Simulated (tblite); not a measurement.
Geometry relaxation of Si₂PH₄F₃

The run: geometry relaxation of Si₂PH₄F₃, SMILES F[Si](F)(F)[SiH2]P. Method and program: GFN2-xTB geometry optimisation, gas phase (tblite 0.8.0).

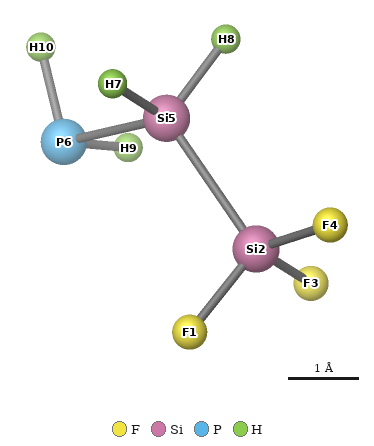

Figure 1. The input geometry (ball-and-stick view, seen at a tilt; atoms are numbered from 1 in the order of the input). Bond lengths as drawn: F–Si 1.59 to 1.61 Å, H–P 1.41 Å, H–Si 1.48 to 1.49 Å, P–Si 2.23 Å and Si–Si 2.32 Å.

### Input
```
{"job": {"xc": "GFN2-xTB", "basis": "xTB", "kind": "relax"}, "charge": 0, "multiplicity": 1}
F     -2.063800     0.888400     1.526600
Si    -1.758200     0.244300     0.085700
F     -1.854600     1.384900    -1.018100
F     -2.868200    -0.867000    -0.222800
Si     0.360300    -0.703100     0.079700
P      2.000700     0.768900     0.426900
H      0.518100    -1.760000     1.103100
H      0.678800    -1.322400    -1.240300
H      1.922700     1.439800    -0.810200
H      3.073200    -0.069200     0.046800
```

The first line tells a small driver script what to run in tblite; the rest is the geometry in Å.

Run as:
```bash
OMP_NUM_THREADS=1 python <driver script> task.json out
```

### Output
```
step      E/eV     max force
  0    -609.10734    1.282
  1    -609.16025    0.870
  2    -609.24307    0.768
  3    -609.26354    0.688
  4    -609.28783    0.254
  5    -609.29124    0.181
  6    -609.29411    0.135
  7    -609.29521    0.111
  8    -609.29622    0.081
  9    -609.29697    0.098
 10    -609.29799    0.156
 11    -609.29916    0.173
 12    -609.30041    0.137
 13    -609.30126    0.070
 14    -609.30163    0.045
 15    -609.30178    0.030
 16    -609.30191    0.036
 17    -609.30211    0.047
 18    -609.30234    0.044
 19    -609.30249    0.032
 20    -609.30255    0.024
 21    -609.30258    0.019
 22    -609.30262    0.024
 23    -609.30267    0.025
 24    -609.30271    0.013
 25    -609.30272    0.007
 26    -609.30272    0.008
 27    -609.30273    0.012
 28    -609.30274    0.017
 29    -609.30276    0.016
 30    -609.30277    0.009
 31    -609.30278    0.006
 32    -609.30278    0.007
 33    -609.30279    0.016
 34    -609.30281    0.027
 35    -609.30284    0.035
 36    -609.30289    0.032
 37    -609.30292    0.017
 38    -609.30293    0.005
 39    -609.30293    0.007
 40    -609.30293    0.008
 41    -609.30294    0.012
 42    -609.30295    0.015
 43    -609.30297    0.011
 44    -609.30297    0.008
 45    -609.30298    0.008
 46    -609.30298    0.007
 47    -609.30299    0.013
 48    -609.30301    0.019
 49    -609.30304    0.020
 50    -609.30305    0.014
 51    -609.30306    0.008
 52    -609.30307    0.010
 53    -609.30307    0.010
 54    -609.30309    0.012
 55    -609.30310    0.010
 56    -609.30311    0.005
 57    -609.30311    0.005
 58    -609.30311    0.004
 59    -609.30312    0.006
 60    -609.30312    0.010
 61    -609.30313    0.013
 62    -609.30314    0.011
 63    -609.30315    0.006
 64    -609.30316    0.005
 65    -609.30316    0.004
 66    -609.30316    0.006
 67    -609.30317    0.009
 68    -609.30318    0.009
 69    -609.30318    0.005
 70    -609.30319    0.005
 71    -609.30319    0.004
 72    -609.30319    0.004
 73    -609.30320    0.005
 74    -609.30320    0.004
 75    -609.30320    0.002
```

### Trajectory as extended XYZ (Å, eV, eV/Å), 12 frames, from step=0 to step=75
```
10
Properties=species:S:1:pos:R:3:forces:R:3 step=0 energy=-609.10734
F    -2.0638    0.8884    1.5266   -0.2820  -0.1630  -0.7860
Si   -1.7582    0.2443    0.0857    1.0480  -0.6000   0.4290
F    -1.8546    1.3849   -1.0181   -0.4260  -0.0670   0.2450
F    -2.8682   -0.8670   -0.2228    0.0920   0.6680   0.1340
Si    0.3603   -0.7031    0.0797   -0.1010  -0.2050  -0.4270
P     2.0007    0.7689    0.4269    0.4770   0.2930  -0.0180
H     0.5181   -1.7600    1.1031   -0.0730   0.1630  -0.1250
H     0.6788   -1.3224   -1.2403   -0.2800  -0.0140   0.2650
H     1.9227    1.4398   -0.8102    0.0360  -0.3480   0.3010
H     3.0732   -0.0692    0.0468   -0.4930   0.2730  -0.0170
10
Properties=species:S:1:pos:R:3:forces:R:3 step=6 energy=-609.29411
F    -2.1121    0.8819    1.4567   -0.0300   0.0090   0.0030
Si   -1.6590    0.2050    0.0924   -0.0460   0.0540  -0.0020
F    -1.9111    1.3614   -0.9700   -0.0320   0.0300  -0.0110
F    -2.8631   -0.7891   -0.2057    0.0260  -0.0070   0.0060
Si    0.4242   -0.7083    0.0576   -0.0510  -0.0730  -0.0680
P     2.0198    0.8000    0.4585    0.1230   0.0520  -0.0180
H     0.5109   -1.7465    1.0920    0.0490  -0.0240   0.0090
H     0.6406   -1.3539   -1.2469   -0.0410  -0.0840  -0.0100
H     1.9282    1.4030   -0.7905   -0.0200   0.0120   0.0490
H     3.0305   -0.0490    0.0334    0.0210   0.0300   0.0410
10
Properties=species:S:1:pos:R:3:forces:R:3 step=13 energy=-609.30126
F    -2.1336    0.8893    1.4516    0.0150   0.0210   0.0170
Si   -1.6571    0.2243    0.0896    0.0000  -0.0100   0.0120
F    -1.9368    1.3776   -0.9695    0.0040   0.0250  -0.0120
F    -2.8470   -0.7876   -0.2023    0.0000  -0.0410  -0.0200
Si    0.4211   -0.7175    0.0422    0.0640   0.0040  -0.0280
P     2.0272    0.7928    0.4625   -0.0270  -0.0430  -0.0370
H     0.5389   -1.7481    1.0833   -0.0130   0.0020   0.0110
H     0.6116   -1.4056   -1.2495   -0.0330   0.0100   0.0310
H     1.9257    1.4156   -0.7754    0.0310  -0.0060   0.0320
H     3.0590   -0.0362    0.0450   -0.0400   0.0380  -0.0040
10
Properties=species:S:1:pos:R:3:forces:R:3 step=20 energy=-609.30255
F    -2.1296    0.8956    1.4508    0.0020  -0.0070  -0.0010
Si   -1.6557    0.2255    0.0898    0.0100  -0.0020   0.0000
F    -1.9386    1.3819   -0.9662    0.0010  -0.0010  -0.0030
F    -2.8356   -0.7977   -0.2078    0.0060   0.0010   0.0010
Si    0.4212   -0.7206    0.0376    0.0060   0.0070   0.0010
P     2.0214    0.7888    0.4635    0.0010  -0.0040  -0.0080
H     0.5387   -1.7453    1.0849   -0.0100   0.0010   0.0070
H     0.5931   -1.4182   -1.2490   -0.0060  -0.0010  -0.0020
H     1.9362    1.4215   -0.7678   -0.0120   0.0210  -0.0020
H     3.0578   -0.0270    0.0419    0.0030  -0.0160   0.0070
10
Properties=species:S:1:pos:R:3:forces:R:3 step=27 energy=-609.30273
F    -2.1279    0.8942    1.4508    0.0000  -0.0050   0.0000
Si   -1.6533    0.2258    0.0892    0.0020   0.0010  -0.0010
F    -1.9383    1.3819   -0.9665    0.0000   0.0000  -0.0020
F    -2.8312   -0.7995   -0.2087    0.0020   0.0010   0.0010
Si    0.4224   -0.7208    0.0369   -0.0050   0.0100   0.0030
P     2.0219    0.7885    0.4621   -0.0020  -0.0030   0.0070
H     0.5350   -1.7432    1.0871   -0.0010   0.0010   0.0030
H     0.5879   -1.4206   -1.2492    0.0030  -0.0040  -0.0020
H     1.9352    1.4280   -0.7661   -0.0010   0.0000   0.0000
H     3.0572   -0.0296    0.0418    0.0030  -0.0020  -0.0080
10
Properties=species:S:1:pos:R:3:forces:R:3 step=34 energy=-609.30281
F    -2.1275    0.8904    1.4511   -0.0020   0.0050   0.0020
Si   -1.6526    0.2270    0.0875   -0.0050   0.0010  -0.0020
F    -1.9390    1.3828   -0.9680   -0.0020   0.0020   0.0020
F    -2.8289   -0.8000   -0.2098   -0.0030  -0.0020  -0.0040
Si    0.4222   -0.7186    0.0376    0.0060  -0.0260   0.0000
P     2.0247    0.7858    0.4633    0.0080   0.0050  -0.0010
H     0.5312   -1.7396    1.0907    0.0000   0.0080  -0.0070
H     0.5890   -1.4226   -1.2472    0.0000   0.0050   0.0110
H     1.9328    1.4312   -0.7618    0.0010   0.0000   0.0050
H     3.0570   -0.0318    0.0340   -0.0010   0.0020  -0.0050
10
Properties=species:S:1:pos:R:3:forces:R:3 step=40 energy=-609.30293
F    -2.1286    0.8882    1.4493   -0.0010   0.0000  -0.0010
Si   -1.6528    0.2278    0.0843    0.0020   0.0000   0.0020
F    -1.9436    1.3865   -0.9669    0.0030  -0.0010  -0.0010
F    -2.8268   -0.8014   -0.2156    0.0010   0.0030  -0.0020
Si    0.4228   -0.7192    0.0400   -0.0010   0.0070   0.0030
P     2.0320    0.7797    0.4652   -0.0020  -0.0010  -0.0010
H     0.5263   -1.7341    1.0982    0.0030  -0.0070   0.0030
H     0.5920   -1.4276   -1.2410   -0.0010  -0.0010  -0.0010
H     1.9291    1.4389   -0.7514   -0.0020   0.0020   0.0000
H     3.0585   -0.0341    0.0154   -0.0010   0.0000  -0.0020
10
Properties=species:S:1:pos:R:3:forces:R:3 step=47 energy=-609.30299
F    -2.1313    0.8872    1.4483   -0.0030   0.0010   0.0010
Si   -1.6521    0.2283    0.0839    0.0000   0.0000   0.0000
F    -1.9409    1.3874   -0.9673    0.0060   0.0020  -0.0010
F    -2.8252   -0.7999   -0.2220   -0.0010  -0.0010   0.0010
Si    0.4230   -0.7194    0.0448    0.0020  -0.0130   0.0000
P     2.0358    0.7764    0.4655    0.0000   0.0030   0.0070
H     0.5264   -1.7353    1.1034    0.0000   0.0080  -0.0060
H     0.5923   -1.4303   -1.2352   -0.0030   0.0020   0.0020
H     1.9238    1.4455   -0.7448   -0.0040  -0.0010  -0.0030
H     3.0570   -0.0355    0.0009    0.0020   0.0000  -0.0020
10
Properties=species:S:1:pos:R:3:forces:R:3 step=54 energy=-609.30309
F    -2.1383    0.8878    1.4468    0.0020  -0.0010  -0.0010
Si   -1.6501    0.2280    0.0859    0.0000  -0.0010   0.0000
F    -1.9261    1.3887   -0.9672    0.0020   0.0000   0.0030
F    -2.8240   -0.7970   -0.2282    0.0000   0.0020   0.0000
Si    0.4238   -0.7229    0.0493   -0.0010   0.0080  -0.0020
P     2.0369    0.7741    0.4665    0.0010  -0.0040  -0.0110
H     0.5307   -1.7370    1.1076   -0.0030  -0.0050   0.0070
H     0.5885   -1.4336   -1.2309    0.0030  -0.0040  -0.0040
H     1.9118    1.4497   -0.7395   -0.0010  -0.0030   0.0060
H     3.0557   -0.0332   -0.0127   -0.0020   0.0070   0.0030
10
Properties=species:S:1:pos:R:3:forces:R:3 step=61 energy=-609.30313
F    -2.1417    0.8857    1.4457    0.0020  -0.0010   0.0000
Si   -1.6482    0.2280    0.0857    0.0030  -0.0010  -0.0010
F    -1.9168    1.3917   -0.9658    0.0000   0.0030   0.0000
F    -2.8224   -0.7940   -0.2363   -0.0020   0.0010   0.0000
Si    0.4245   -0.7256    0.0531   -0.0010  -0.0020  -0.0010
P     2.0404    0.7691    0.4663   -0.0080   0.0020   0.0100
H     0.5275   -1.7362    1.1157    0.0000  -0.0010   0.0010
H     0.5895   -1.4411   -1.2248    0.0010   0.0000   0.0010
H     1.9005    1.4568   -0.7303   -0.0020   0.0040  -0.0080
H     3.0557   -0.0297   -0.0319    0.0060  -0.0040  -0.0020
10
Properties=species:S:1:pos:R:3:forces:R:3 step=68 energy=-609.30318
F    -2.1377    0.8838    1.4461    0.0020   0.0000   0.0020
Si   -1.6468    0.2271    0.0848   -0.0020   0.0020   0.0000
F    -1.9114    1.3947   -0.9637   -0.0010  -0.0020   0.0000
F    -2.8251   -0.7901   -0.2376    0.0010   0.0020  -0.0030
Si    0.4247   -0.7289    0.0532    0.0000  -0.0040   0.0010
P     2.0361    0.7710    0.4655    0.0050   0.0000  -0.0060
H     0.5264   -1.7393    1.1166    0.0020   0.0040  -0.0020
H     0.5913   -1.4450   -1.2241    0.0000  -0.0010   0.0010
H     1.8950    1.4561   -0.7334    0.0000  -0.0040   0.0050
H     3.0563   -0.0247   -0.0298   -0.0070   0.0040   0.0030
10
Properties=species:S:1:pos:R:3:forces:R:3 step=75 energy=-609.30320
F    -2.1351    0.8807    1.4466   -0.0010  -0.0010   0.0000
Si   -1.6447    0.2272    0.0835   -0.0010   0.0000   0.0000
F    -1.9053    1.3982   -0.9621    0.0010   0.0010   0.0000
F    -2.8250   -0.7854   -0.2454   -0.0010  -0.0010   0.0000
Si    0.4252   -0.7323    0.0556    0.0000   0.0020   0.0000
P     2.0357    0.7692    0.4654   -0.0010   0.0000   0.0010
H     0.5266   -1.7388    1.1221    0.0010  -0.0010   0.0010
H     0.5922   -1.4523   -1.2193    0.0000  -0.0010  -0.0010
H     1.8850    1.4593   -0.7291    0.0010   0.0010  -0.0010
H     3.0545   -0.0211   -0.0398    0.0010  -0.0010   0.0000
```

### Results in brief

```tsv
quantity	value
outcome	converged
total energy	−609.3032 eV
hardware	1 CPU thread, shared host
peak memory	0.18 GiB
```

Timing: the GFN2-xTB geometry optimisation behind this (10 atoms in its input) took 0.41 s of wall time on one thread of Arm Neoverse V1. The machine was shared with other jobs.
